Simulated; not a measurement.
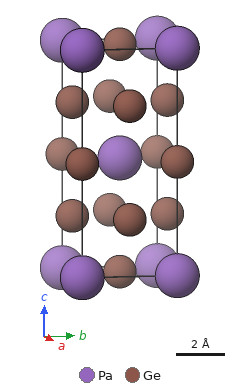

Solid PaGe3 (built on the TiAl3 type) (coarse preliminary run), before the relaxation. The picture is a spheres-only view of the conventional cell (2 times the calculation's cell), seen slightly off an axis. Lengths and directions refer to the drawn axes.

Case: volume 20.342 Å^3/atom.

These are results of DFT PBEsol, scalar-relativistic, plane waves, PAW, not measurements.

Input
```yaml
crystal:
  lattice:
    - [-2.0519371165, 2.0519371165, 4.8314003644]
    - [2.0519371165, -2.0519371165, 4.8314003644]
    - [2.0519371165, 2.0519371165, -4.8314003644]
  atoms:
    - { symbol: Pa, position: [0.0, 0.0, 0.0], spin: 0.05 }
    - { symbol: Ge, position: [0.5, 0.5, 0.0] }
    - { symbol: Ge, position: [0.75, 0.25, 0.5] }
    - { symbol: Ge, position: [0.25, 0.75, 0.5] }
basis:
  ecutwfc: 420
  ecutrho_ratio: 4
kpoints:
  mp_grid: { grid: [6, 6, 6] }
hamiltonian:
  xc: pbesol
scf:
  occupations: { method: gaussian, width: 0.05 }
output:
  forces: true
  stress: true
  eigenvalues: true
  populations: true
magnetization:
  spin_polarized: true
relax:
  f_tol: 0.04
  max_steps: 40
  cell: { stress_tol: 0.4, fix: [volume] }
```

**Where does the relaxation end?**

After 2 accepted moves (3 points after the start) the energy has fallen by 1.7 meV per cell of the calculation. All forces vanish by symmetry, so only the cell relaxes. Pressure: −5.19 GPa at the start and −5.35 GPa at the end. The SCF was repeated once at an unchanged geometry on a basis and grid sized afresh for the cell, which shifted the energy by less than 0.05 meV per cell of the calculation at most. No atom moves by more than 0.005 Å relative to the cell. The drawn cell changes at constant volume: a = b 4.104 → 4.115 Å (+0.3 %), c 9.663 → 9.609 Å (−0.6 %). Near-neighbour distances that change, for instance: Pa1–Ge2 2.902 → 2.910 Å, Pa1–Ge3 3.170 → 3.163 Å. The space group stays I4/mmm (No. 139). The program noted that the starting moments weren't kept. The run took roughly 26 core-seconds on a shared host.

The structure at the end:

```
Pa Ge
1.0
    -2.05765    2.05765    4.80462
     2.05765   -2.05765    4.80462
     2.05765    2.05765   -4.80462
Pa Ge
1 3
Direct
  0.00000 0.00000 0.00000
  0.50000 0.50000 0.00000
  0.75000 0.25000 0.50000
  0.25000 0.75000 0.50000
```
